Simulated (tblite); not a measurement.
**C3H10BS− (SMILES CC[BH2-]SC), step by step**

Wanted: the energy (IPEA1-xTB), then the energy (IPEA1-xTB), then a single-point energy, then the energy, then the energy of C3H10BS−. The setting varied is the accuracy. Input form: an ASE script.

Program for the calculation: tblite 0.8.0.

5 further runs of the same task are left out: 5 set aside as unsound or not needed.

### Step 1. The structure to begin with

C3H10BS−: 15 atoms, total charge -1, spin state singlet. As SMILES, `CC[BH2-]SC`. The shape is that of a GFN2-xTB optimisation. This is one conformer, not always the lowest.

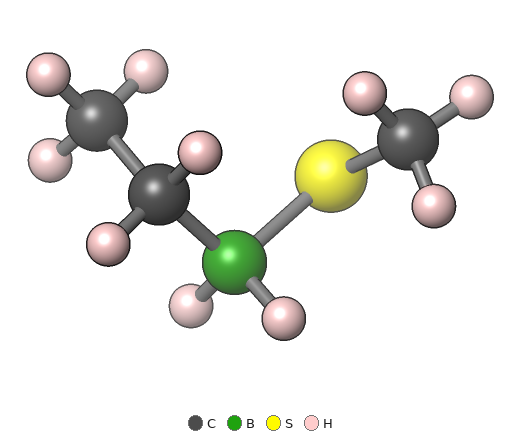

The structure, seen from a chosen angle (carbon dark grey, boron green, sulfur yellow, hydrogen pink).

### Step 2. A single-point energy at IPEA1-xTB (accuracy 3) (run 4)

Contents of molecule.xyz:

```xyz
15

C      0.126620    -1.326040     1.501100
C      0.940680    -0.557170     0.465120
B      0.295250    -0.593610    -1.041610
S     -1.482630     0.246920    -1.030750
C     -0.995530     1.986820    -0.818890
H      0.059700    -2.377100     1.220030
H     -0.886490    -0.927860     1.541020
H      0.562480    -1.265960     2.506080
H      1.953600    -0.982780     0.426800
H      1.064390     0.474140     0.822340
H      0.108890    -1.718580    -1.428690
H      0.956720     0.049440    -1.826720
H     -0.274900     2.253690    -1.591010
H     -1.884070     2.609450    -0.907260
H     -0.544710     2.128650     0.162450
```

Contents of job.py:

```python
import json
import numpy as np
from ase.io import read
from tblite.ase import TBLite
from ase.units import Hartree
from ase.units import Debye

mol = read("molecule.xyz")
start = mol.get_positions()

mol.calc = TBLite(method="IPEA1-xTB", charge=-1, accuracy=3)
print(f"Energy: {mol.get_potential_energy() / Hartree:.6f} Eh")
print(f"Dipole: {np.linalg.norm(mol.get_dipole_moment()) / Debye:.4f} D")
print("Charges:", np.round(mol.get_charges(), 4))
json.dump(dict(energy=mol.get_potential_energy(), forces=mol.get_forces().tolist(), dipole=mol.get_dipole_moment().tolist(), charges=mol.get_charges().tolist(),
               symbols=mol.get_chemical_symbols(), start=start.tolist(), final=mol.positions.tolist()), open("results.json", "w"))
```

The run is started by

```
$ python job.py
```

Log:

```text
------------------------------------------------------------
  cycle        total energy    energy error   density error
------------------------------------------------------------
      1     -18.51647283353  -1.8785556E+01   4.8292392E-01
      2     -18.55277960646  -3.6306773E-02   3.0666977E-01
      3     -18.51339254679   3.9387060E-02   9.1953573E-02
      4     -18.56357231579  -5.0179769E-02   1.0343890E-02
      5     -18.56408110475  -5.0878896E-04   3.2925690E-03
      6     -18.56410344703  -2.2342280E-05   1.0008207E-03
      7     -18.56410886211  -5.4150710E-06   3.7399049E-04
      8     -18.56410915573  -2.9362089E-07   1.4089110E-04
      9     -18.56410921143  -5.5706071E-08   6.1658195E-05
     10     -18.56410922414  -1.2709943E-08   2.7915083E-05
------------------------------------------------------------

 total:                                   0.014 sec
Energy: -18.564109 Eh
Dipole: 5.6529 D
Charges: [-0.0577 -0.0704 -0.2124 -0.3533 -0.0296 -0.0079  0.0023 -0.0203 -0.0246
 -0.0087 -0.1102 -0.1134  0.0048 -0.0036  0.005 ]
```

It took 0.62 s on 1 thread of Intel Xeon Platinum 8259CL at 2.50GHz (Skylake/Cascade Lake), shared host.

### Step 3. The energy at IPEA1-xTB (run 5)

Contents of start.xyz:

```xyz
15

C      0.126620    -1.326040     1.501100
C      0.940680    -0.557170     0.465120
B      0.295250    -0.593610    -1.041610
S     -1.482630     0.246920    -1.030750
C     -0.995530     1.986820    -0.818890
H      0.059700    -2.377100     1.220030
H     -0.886490    -0.927860     1.541020
H      0.562480    -1.265960     2.506080
H      1.953600    -0.982780     0.426800
H      1.064390     0.474140     0.822340
H      0.108890    -1.718580    -1.428690
H      0.956720     0.049440    -1.826720
H     -0.274900     2.253690    -1.591010
H     -1.884070     2.609450    -0.907260
H     -0.544710     2.128650     0.162450
```

Contents of calc.py:

```python
# IPEA1-xTB single point with ASE
import json
import numpy as np
from ase.io import read
from tblite.ase import TBLite
from ase.units import kcal, mol as mol_
from ase.units import Debye

system = read("start.xyz")
start = system.get_positions()

system.calc = TBLite(method="IPEA1-xTB", charge=-1, multiplicity=1, accuracy=1)
print(f"Energy: {system.get_potential_energy() / (kcal / mol_):.6f} kcal/mol")
print(f"Dipole: {np.linalg.norm(system.get_dipole_moment()) / Debye:.4f} D")
for a, q in zip(system, system.get_charges()):
    print(f"{a.symbol}{a.index + 1} {q:+.4f}")
json.dump(dict(energy=system.get_potential_energy(), forces=system.get_forces().tolist(), dipole=system.get_dipole_moment().tolist(), charges=system.get_charges().tolist(),
               symbols=system.get_chemical_symbols(), start=start.tolist(), final=system.positions.tolist()), open("results.json", "w"))
```

The run is started by

```
$ python calc.py
```

Log:

```text
------------------------------------------------------------
  cycle        total energy    energy error   density error
------------------------------------------------------------
      1     -18.51647283353  -1.8785556E+01   4.8292392E-01
      2     -18.55277960646  -3.6306773E-02   3.0666977E-01
      3     -18.51339254679   3.9387060E-02   9.1953573E-02
      4     -18.56357231579  -5.0179769E-02   1.0343890E-02
      5     -18.56408110475  -5.0878896E-04   3.2925690E-03
      6     -18.56410344703  -2.2342280E-05   1.0008207E-03
      7     -18.56410886211  -5.4150710E-06   3.7399049E-04
      8     -18.56410915573  -2.9362089E-07   1.4089110E-04
      9     -18.56410921143  -5.5706071E-08   6.1658195E-05
     10     -18.56410922414  -1.2709943E-08   2.7915083E-05
     11     -18.56410922863  -4.4880615E-09   2.7319519E-06
------------------------------------------------------------

 total:                                   0.015 sec
Energy: -11649.154415 kcal/mol
Dipole: 5.6531 D
C1 -0.0577
C2 -0.0704
B3 -0.2124
S4 -0.3533
C5 -0.0295
H6 -0.0079
H7 +0.0023
H8 -0.0203
H9 -0.0246
H10 -0.0087
H11 -0.1102
H12 -0.1134
H13 +0.0047
H14 -0.0036
H15 +0.0049
```

Wall time 0.62 s (1 thread of Intel Xeon Platinum 8259CL at 2.50GHz (Skylake/Cascade Lake), shared host).

Runs 6 to 7 aren't shown in full; the table further down has their settings and results.

### Step 4. A single-point energy at IPEA1-xTB (run 8)

Contents of geom.xyz:

```xyz
15

C      0.126620    -1.326040     1.501100
C      0.940680    -0.557170     0.465120
B      0.295250    -0.593610    -1.041610
S     -1.482630     0.246920    -1.030750
C     -0.995530     1.986820    -0.818890
H      0.059700    -2.377100     1.220030
H     -0.886490    -0.927860     1.541020
H      0.562480    -1.265960     2.506080
H      1.953600    -0.982780     0.426800
H      1.064390     0.474140     0.822340
H      0.108890    -1.718580    -1.428690
H      0.956720     0.049440    -1.826720
H     -0.274900     2.253690    -1.591010
H     -1.884070     2.609450    -0.907260
H     -0.544710     2.128650     0.162450
```

Contents of xtb_job.py:

```python
import json
import numpy as np
from ase.io import read
from tblite.ase import TBLite
from ase.units import Hartree
from ase.units import Debye

mol = read("geom.xyz")
start = mol.get_positions()

mol.calc = TBLite(method="IPEA1-xTB", charge=-1, accuracy=0.01)
print(f"Energy: {mol.get_potential_energy() / Hartree:.6f} Eh")
print(f"Dipole: {np.linalg.norm(mol.get_dipole_moment()) / Debye:.4f} D")
print("Charges:", np.round(mol.get_charges(), 4))
json.dump(dict(energy=mol.get_potential_energy(), forces=mol.get_forces().tolist(), dipole=mol.get_dipole_moment().tolist(), charges=mol.get_charges().tolist(),
               symbols=mol.get_chemical_symbols(), start=start.tolist(), final=mol.positions.tolist()), open("results.json", "w"))
```

The run is started by

```
$ python xtb_job.py
```

Log:

```text
------------------------------------------------------------
  cycle        total energy    energy error   density error
------------------------------------------------------------
      1     -18.51647283353  -1.8785556E+01   4.8292392E-01
      2     -18.55277960646  -3.6306773E-02   3.0666977E-01
      3     -18.51339254679   3.9387060E-02   9.1953573E-02
      4     -18.56357231579  -5.0179769E-02   1.0343890E-02
      5     -18.56408110475  -5.0878896E-04   3.2925690E-03
      6     -18.56410344703  -2.2342280E-05   1.0008207E-03
      7     -18.56410886211  -5.4150710E-06   3.7399049E-04
      8     -18.56410915573  -2.9362089E-07   1.4089110E-04
      9     -18.56410921143  -5.5706071E-08   6.1658195E-05
     10     -18.56410922414  -1.2709943E-08   2.7915083E-05
     11     -18.56410922863  -4.4880615E-09   2.7319519E-06
     12     -18.56410922866  -3.1139535E-11   7.5193040E-07
     13     -18.56410922867  -4.4479975E-12   6.1027057E-08
------------------------------------------------------------

 total:                                   0.016 sec
Energy: -18.564109 Eh
Dipole: 5.6531 D
Charges: [-0.0577 -0.0704 -0.2124 -0.3533 -0.0295 -0.0079  0.0023 -0.0203 -0.0246
 -0.0087 -0.1102 -0.1134  0.0047 -0.0036  0.0049]
```

It took 0.6 s on 1 thread of Intel Xeon Platinum 8259CL at 2.50GHz (Skylake/Cascade Lake), shared host.

### Step 5. The series

```tsv
run	level	accuracy	energy (Eh)	largest force (eV/Å)	wall time
4	IPEA1-xTB (accuracy 3)	3	-18.564109	0.878	0.62 s
5	IPEA1-xTB	1	-18.564109	0.878	0.62 s
6	IPEA1-xTB	0.3	-18.564109	0.878	0.6 s
7	IPEA1-xTB	0.1	-18.564109	0.878	0.6 s
8	IPEA1-xTB	0.01	-18.564109	0.878	0.6 s
```

Convergence of the total energy of singlet C3H10BS− with the accuracy, against the last point:

```tsv
accuracy	from the last (mEh)	wall time
3	+0.000	0.62 s
1	+0.000	0.62 s
0.3	+0.000	0.6 s
0.1	+0.000	0.6 s
0.01	+0.000	0.6 s
```

Convergence of the largest force on an atom of singlet C3H10BS− with the accuracy, against the last point:

```tsv
accuracy	from the last (eV/Å)	wall time
3	+0.00006	0.62 s
1	-0.00001	0.62 s
0.3	-0.00001	0.6 s
0.1	-0.00000	0.6 s
0.01	+0.00000	0.6 s
```

### Step 6. Outcome

```
                                  quantity         value
            run 8, IPEA1-xTB: total energy  -18.56411 Eh
run 8, IPEA1-xTB: largest force on an atom    0.878 eV/Å
```

What this shows: The total energy agrees within 0.001 eV over the runs. All runs together took 3 s, the longest 0.62 s.
